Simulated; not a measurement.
# States layer by layer in H/Al(100)

The density of states of H/Al(100), projected onto the atoms of each layer (r²SCAN, 5 × 5 k-points in the plane). Symbols along the top name the layers, the dashed line is the Fermi level. The brightest or darkest 1 % of values share one colour.

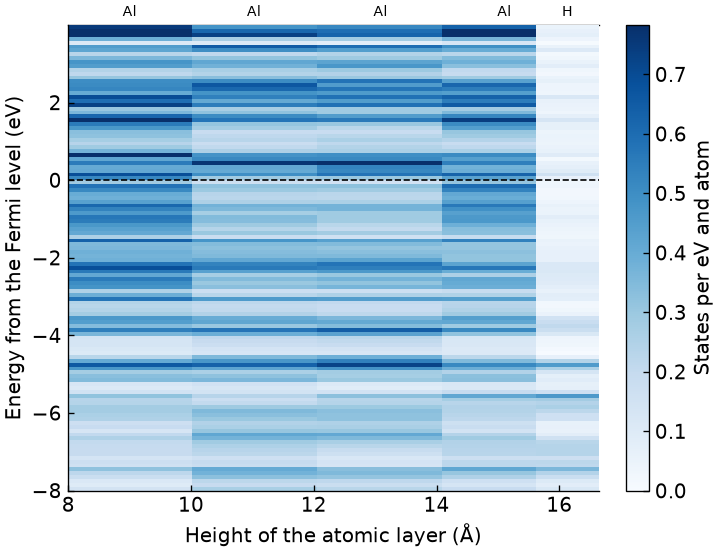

Within 1 eV of the Fermi level the Al layer at 9.0 Å has the most states, 0.47 per eV and atom, and the H layer at 16.1 Å the fewest, 0.06. There is one H atom to 16.4 Å² of surface. H sits on the upper face alone, at bridge sites; whether it would rather sit elsewhere isn't told here. The lower face is bare.

Values given without a source come from calculations.

Run time: 2.3 min on 4 threads of Arm Neoverse V2, shared host (relaxation of atoms and DOS, r2SCAN, Al8H, 18 atoms, k-mesh 5×5×1, cutoff 500 eV).
